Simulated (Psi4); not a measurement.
# C3H8S2 (methyl ethyl disulfide): B3LYP/6-31G(d) (spherical functions)

What is the vertical ionisation energy of C3H8S2 (methyl ethyl disulfide) at B3LYP/6-31G* (spherical functions)? 

The results are computed with Psi4 1.11.

2 further runs of the same task are left out: 2 set aside as unsound or not needed.

## (1) The molecule

The species is C3H8S2 (13 atoms), meant as a singlet with charge 0. SMILES: `CCSSC`. The coordinates come from a PBE0-D4/def2-TZVP relaxation. This is one conformer, not always the lowest.

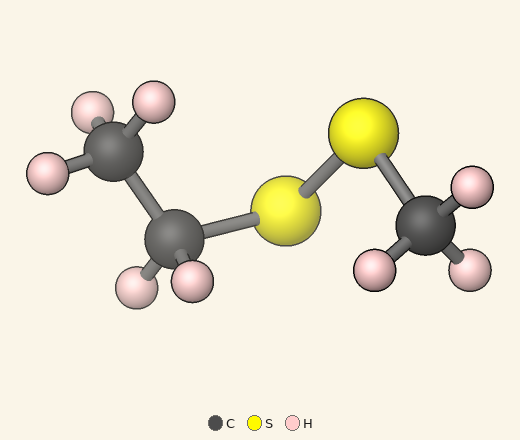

The structure, seen from a chosen angle (carbon dark grey, sulfur yellow, hydrogen pink).

## (2) Energy and forces at B3LYP/6-31G(d) (spherical functions)

Input file job.dat:

```
memory 1.6 GB

molecule m {
  C     -0.754600    -1.111400     1.596000
  C      0.476600    -1.029400     0.722400
  S      0.129800    -1.112800    -1.058200
  S     -0.933400     0.575000    -1.424800
  C      0.348000     1.811000    -1.723300
  H     -1.434300    -0.285200     1.378000
  H     -1.291200    -2.047100     1.428500
  H     -0.479000    -1.054000     2.652700
  H      1.143700    -1.881700     0.888600
  H      1.055200    -0.124700     0.922000
  H     -0.173100     2.734700    -1.985900
  H      0.986200     1.506900    -2.551900
  H      0.946500     1.983900    -0.829200
  symmetry c1
  no_reorient
  no_com
}

set {
  basis                6-31G*
  reference            rks
  puream               true
  e_convergence        1e-09
  d_convergence        1e-08
  scf_type             pk
  dft_radial_points    99
  dft_spherical_points 590
}

e_tot, wfn = gradient("b3lyp", return_wfn=True)
oeprop(wfn, "MAYER_INDICES", "QUADRUPOLE", "MULLIKEN_CHARGES")
```

Run with:

```sh
$ psi4 job.dat job.out -n 1
```

job.out:

```text
[...]
  Running in c1 symmetry.
[...]
  Nuclear repulsion =  299.650437936266201
[...]
  Multiplicity = 1
[...]
  Nalpha       = 29
  Nbeta        = 29
[...]
    Number of basis functions: 94
[...]
   @RKS iter   1:  -915.17348754439070   -1.72290e-01   8.42737e-03 ADIIS/DIIS
[...]
   @RKS iter  12:  -915.51310476060996   -2.04636e-12   8.47720e-09 DIIS
[...]
    Orbital Energies [Eh]
    ---------------------
    Doubly Occupied:
       1A    -88.869324     2A    -88.866302     3A    -10.209775
       4A    -10.203686     5A    -10.173011     6A     -7.946680
       7A     -7.943838     8A     -5.911438     9A     -5.908642
      10A     -5.906936    11A     -5.903943    12A     -5.899944
      13A     -5.897170    14A     -0.832929    15A     -0.777407
      16A     -0.707991    17A     -0.640151    18A     -0.570470
      19A     -0.469689    20A     -0.448078    21A     -0.433374
      22A     -0.425818    23A     -0.408724    24A     -0.377584
      25A     -0.366662    26A     -0.342616    27A     -0.316187
      28A     -0.240099    29A     -0.233699
[...]
  @RKS Final Energy:  -915.51310476060996
   => Energetics <=
    Nuclear Repulsion Energy =            299.6504379362662007
    One-Electron Energy =               -1855.1621407044644911
    Two-Electron Energy =                 697.0689416342548839
    DFT Exchange-Correlation Energy =     -57.0703436266665136
    Empirical Dispersion Energy =           0.0000000000000000
    VV10 Nonlocal Energy =                  0.0000000000000000
    Total Energy =                       -915.5131047606099628
[...]
  -Total Gradient:
     Atom            X                  Y                   Z
    ------   -----------------  -----------------  -----------------
       1        0.003525791510     0.000240908362    -0.003570658405
       2       -0.006028364693     0.000113811711    -0.004950279119
       3       -0.006940273633     0.016014082082     0.008769601078
       4        0.018175460712    -0.007062796079     0.002556166939
       5       -0.004790116344    -0.005778631723     0.001589617280
       6        0.001577167926    -0.001356770664    -0.000284621085
       7        0.001246339328     0.001873343117     0.000029187433
       8       -0.000370083449    -0.000109055650    -0.002365575986
       9       -0.001164218805     0.001108026982    -0.001045114963
      10       -0.001223956528    -0.001473149445    -0.001564374079
      11        0.000141037968    -0.001985667674     0.000572624421
      12       -0.002077217166    -0.000447215137     0.001542741829
[...]
 Multipole Moments:
 ------------------------------------------------------------------------------------
     Multipole            Electronic (a.u.)      Nuclear  (a.u.)        Total (a.u.)
 ------------------------------------------------------------------------------------
 L = 1.  Multiply by 2.5417464519 to convert [e a0] to [Debye]
 Dipole X            :         22.6051878          -22.0788042            0.5263836
 Dipole Y            :         18.8773158          -18.4263415            0.4509743
 Dipole Z            :         65.2801813          -64.7318125            0.5483688
 Magnitude           :                                                    0.8838359
 L = 2.  Multiply by 1.3450342976 to convert [e a0^2] to [Debye ang]
 Quadrupole XX       :       -135.7723829           99.9510402          -35.8213427
 Quadrupole XY       :          3.2567135           -3.0879816            0.1687319
[...]
  Mulliken Charges: (a.u.)
   Center  Symbol    Alpha    Beta     Spin     Total
       1     C     3.21968  3.21968  0.00000 -0.43936
       2     C     3.20683  3.20683  0.00000 -0.41367
       3     S     7.99107  7.99107  0.00000  0.01787
       4     S     7.98997  7.98997  0.00000  0.02007
       5     C     3.29424  3.29424  0.00000 -0.58847
       6     H     0.41165  0.41165  0.00000  0.17670
       7     H     0.41893  0.41893  0.00000  0.16214
       8     H     0.42543  0.42543  0.00000  0.14914
       9     H     0.41047  0.41047  0.00000  0.17907
      10     H     0.41348  0.41348  0.00000  0.17303
      11     H     0.40690  0.40690  0.00000  0.18621
[...]
```

It took 37 s on 1 thread of Intel Xeon Platinum 8488C (Sapphire Rapids), shared host; peak memory 0.9 GiB.

## (3) The doublet cation, same level

Input file calc.inp:

```
memory 1600 mb

molecule {
  1 2
  C
  C 1 1.511871
  S 2 1.815974 1 114.1145
  S 3 2.028166 2 103.83494 1 64.96643
  C 4 1.80521 3 103.1536 2 86.40509
  H 1 1.091844 2 110.52063 3 -60.3309
  H 1 1.091572 6 108.17897 2 -121.69627
  H 1 1.093556 7 108.4913 6 116.99946
  H 2 1.095016 1 111.48145 7 -56.8113
  H 2 1.092291 9 107.1112 1 122.54643
  H 5 1.092578 4 106.26289 3 176.74428
  H 5 1.089199 11 109.43011 4 119.34807
  H 5 1.08973 12 110.28344 11 -119.85393
  symmetry c1
}

set reference uks
set puream true
set e_convergence 1e-09
set d_convergence 1e-08
set scf_type pk
set dft_radial_points 99
set dft_spherical_points 590
set maxiter 200

result, w = gradient('b3lyp/6-31G*', return_wfn=True)
print_variables()
```

Run with:

```sh
$ psi4 -i calc.inp -o calc.out -n 1
```

calc.out, shortened:

```text
[...]
  Running in c1 symmetry.
[...]
  Nuclear repulsion =  299.650473019463959
[...]
  Multiplicity = 2
[...]
  Nalpha       = 29
  Nbeta        = 28
[...]
    Number of basis functions: 94
[...]
   @UKS iter   1:  -914.88322424185776    1.17974e-01   8.15228e-03 ADIIS/DIIS
[...]
   @UKS iter  18:  -915.19538925063694   -2.95586e-12   6.10295e-09 DIIS
[...]
   @S^2 Observed:                7.537394447E-01
[...]
  @UKS Final Energy:  -915.19538925063694
   => Energetics <=
    Nuclear Repulsion Energy =            299.6504730194639592
    One-Electron Energy =               -1842.0850835343949257
    Two-Electron Energy =                 684.0426018818220655
    DFT Exchange-Correlation Energy =     -56.8033806175280844
    Empirical Dispersion Energy =           0.0000000000000000
    VV10 Nonlocal Energy =                  0.0000000000000000
    Total Energy =                       -915.1953892506369357
[...]
 Multipole Moments:
[...]
  -Total Gradient:
     Atom            X                  Y                   Z
    ------   -----------------  -----------------  -----------------
       1        0.000190969877     0.013383073733     0.010257895803
       2       -0.004222114273    -0.025920261225    -0.018270089228
       3        0.016501492778     0.010550966263     0.014559773185
       4       -0.000592535105     0.022299598528    -0.007426192961
       5       -0.013266431110    -0.014530367103     0.002693168854
       6       -0.001578115013    -0.000782179147     0.002847202392
       7        0.001349939415    -0.000177883406     0.002356200559
       8        0.000982839650    -0.002555950418    -0.004012687498
       9        0.001018313382     0.000268817670    -0.001995023574
      10       -0.001434971497    -0.002788055792    -0.000410035673
      11       -0.000879553573     0.000741643863     0.001839097029
      12        0.003879092350     0.002861975005    -0.000239777754
[...]
```

Run time: 69 s. Hardware: 1 thread of Intel Xeon Platinum 8488C (Sapphire Rapids), shared host; peak memory 0.9 GiB.

## (4) Results

Level: B3LYP/6-31G* (spherical functions).

| quantity | value |
| --- | --- |
| singlet C3H8S2: total energy | -915.51310 Eh |
| singlet C3H8S2: dipole moment | 2.25 D |
| singlet C3H8S2: HOMO energy | -6.36 eV |
| singlet C3H8S2: LUMO energy | -0.16 eV |
| singlet C3H8S2: HOMO–LUMO gap | 6.20 eV |
| singlet C3H8S2: largest force on an atom | 1.011 eV/Å |
| doublet cation: total energy | -915.19539 Eh |
| doublet cation: HOMO energy (highest over α and β) | -12.44 eV |
| doublet cation: LUMO energy (lowest over α and β) | -10.92 eV |
| doublet cation: ⟨S²⟩ | 0.754 |
| doublet cation: largest force on an atom | 1.645 eV/Å |
| vertical ionisation energy (to the doublet cation) | 8.645 eV |

What this shows: The vertical ionisation energy comes to 8.65 eV (199 kcal/mol). The largest force (singlet C3H8S2) is 1.01 eV/Å: the shape isn't a stationary point for this species at this level. −ε(HOMO) before ionisation, 6.36 eV, is 2.29 eV below this ionisation energy.
